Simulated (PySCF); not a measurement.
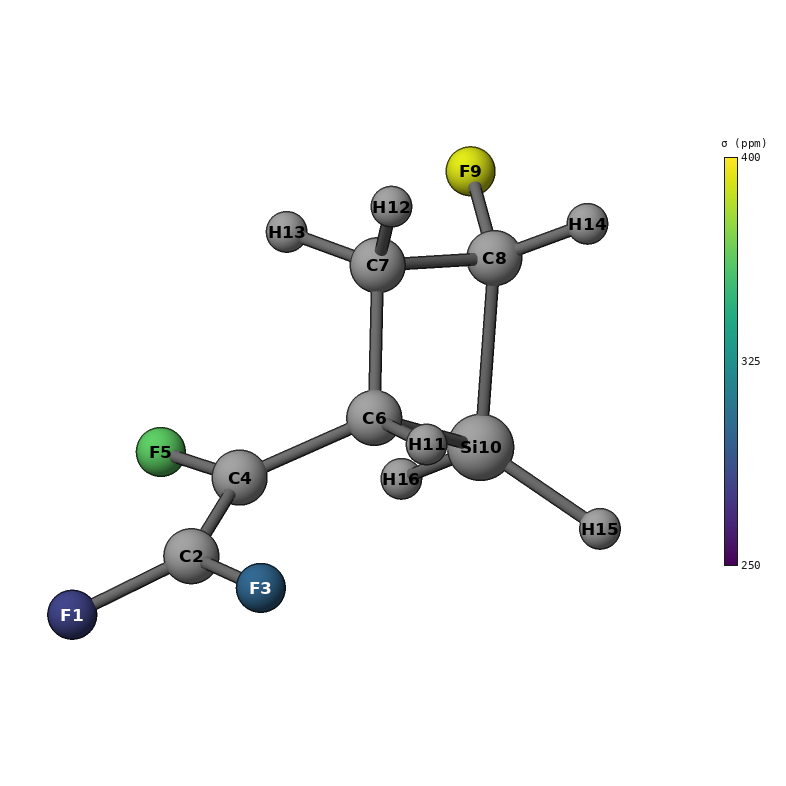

Atoms are coloured by their isotropic NMR shieldings (F only, the others grey). The geometry was computed by an optimisation with GFN2-xTB. No frequency run is at hand to confirm it as a minimum. Method: GIAO PBE0/pcSseg-1 NMR shielding, non-relativistic, gas phase (PySCF 2.14.0).

Give the isotropic NMR shieldings of the F atoms atom by atom.

```
atom  σ (ppm)
  F1    281.0
  F3    298.8
  F5    362.0
  F9    391.5
```

The geometry is semi-empirical. Around Si such bond lengths and angles can be off by a tenth of an ångström or more and by several degrees, and values that hang on the shape move with them.

Cost: the PBE0/pcSseg-1 NMR shielding run behind this (16 atoms in its input) needed 72 s of wall time on one thread of Arm Neoverse N1, with a peak memory of 0.92 GiB. The host was shared with other jobs, which can slow a run.
